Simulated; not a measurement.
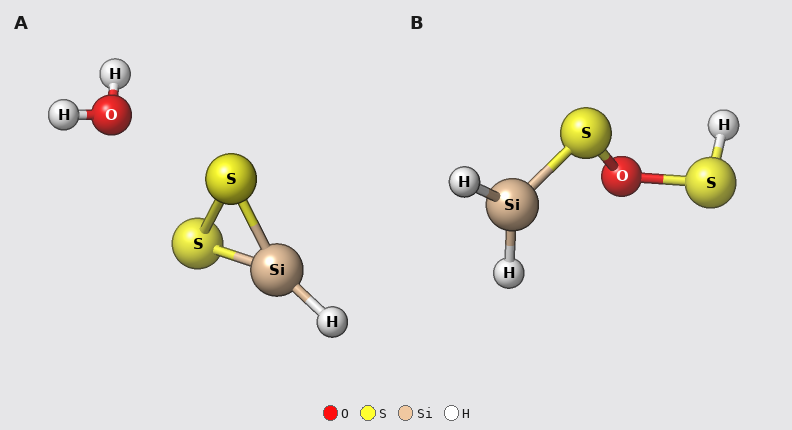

2 stationary structures of one formula. The species has charge +1 and is a spin singlet. Geometries: PBE0-D4/def2-TZVP. Electronic energies: RHF-CCSD(T) (frozen core)/def2-TZVPP, without zero-point energy. No frequency run is at hand to confirm each as a minimum. Each is one conformer, not always the lowest.

Which is lowest in energy, and by how much?

Answer. A is lowest (C2v); B lies 178.6 kJ/mol above it (C1).

Give E(B) − E(A) in kJ/mol at these levels too: ωB97M-V/def2-TZVPP; r2SCAN-D4/def2-TZVPP; PBE-D4/def2-TZVPP; RHF-CCSD(T) (frozen core)/def2-TZVPP; B3LYP-D4/def2-TZVPP; PBE0-D4/def2-TZVPP; PBE0-D4/def2-TZVP.

| level | E(B) − E(A) (kJ/mol) |
| --- | --- |
| ωB97M-V/def2-TZVPP | +168.6 |
| r2SCAN-D4/def2-TZVPP | +172.7 |
| PBE-D4/def2-TZVPP | +167.1 |
| RHF-CCSD(T) (frozen core)/def2-TZVPP | +178.6 |
| B3LYP-D4/def2-TZVPP | +159.6 |
| PBE0-D4/def2-TZVPP | +174.6 |
| PBE0-D4/def2-TZVP | +169.2 |

Run times: 14 timed runs behind this (inputs of 7 atoms) took 1.9 to 57 s of wall time each (median 4.7 s), on 2 threads of Arm Neoverse V2 or Intel Xeon Platinum 8175M. The hosts were shared, so the times are rough. The program was a development build.
